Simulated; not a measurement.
Abstraction of H: C2H7FSi + GeH(CH3)Br → C2H6FSi + GeH2(CH3)Br

Species: C2H7FSi `CC[SiH2]F`, singlet; GeH(CH3)Br, doublet; C2H6FSi `[CH2]C[SiH2]F`, doublet; GeH2(CH3)Br, singlet. A radical takes H: the energy is the difference in strength between the C–H bond broken and the Ge–H bond made.

Shapes, held fixed at every level: PBE0-D4/def2-TZVP. Flexible molecules stand in one conformer, not always the lowest. Programs: an electronic-structure code. The zero-point and thermal change to 298 K, harmonic and unscaled (PBE0-D4/def2-TZVP), is -13.4 kJ/mol.

| level | kind | ΔH(298 K) (kJ/mol) | less CCSD(T)/def2-TZVPP |
| --- | --- | --- | --- |
| MP2/def2-TZVPP | perturbation theory | +64.2 | +7.8 |
| HF/def2-TZVPP | Hartree–Fock | +39.6 | -16.8 |
| SPW92/def2-TZVPP | LDA | +71.8 | +15.4 |
| PBE-D4/def2-TZVPP | GGA | +67.1 | +10.7 |
| r2SCAN-D4/def2-TZVPP | meta-GGA | +53.9 | -2.5 |
| B3LYP-D4/def2-TZVPP | global hybrid | +63.1 | +6.7 |
| CCSD/def2-SVP | coupled cluster or CI | +61.6 | +5.2 |
| CCSD(T)/def2-TZVPP | coupled cluster or CI | +56.4 | 0.0 |

The highest level, CCSD(T)/def2-TZVPP, gives ΔH(298 K) = +56.4 kJ/mol; the levels span +39.6 to +71.8. The column of differences is taken from that level and isn't an error. No measured value is set beside it here. Open shells run unrestricted. Relativity is left out for Br, Ge. Outer-core shells of Br, Ge are correlated, in sets that cover them unevenly.

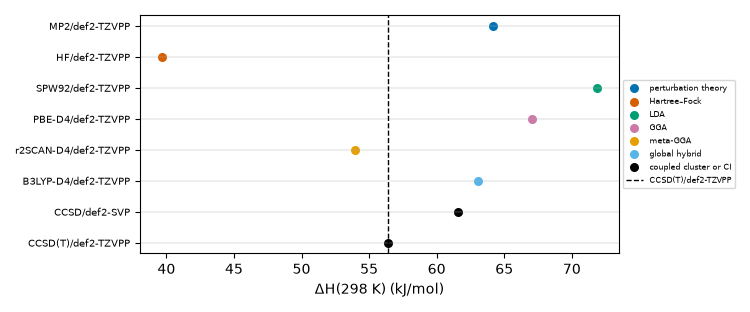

The values of the table, level by level.

Timing: 28 timed runs behind this (inputs of 7 to 11 atoms) took 0.85 s to 7 min of wall time each (median 4.6 s), on 2 to 4 threads of various AMD EPYC and Arm Neoverse processors, plus one NVIDIA H100 GPU for 2 of the runs. The hosts and some GPUs were shared, and the program was a development build.
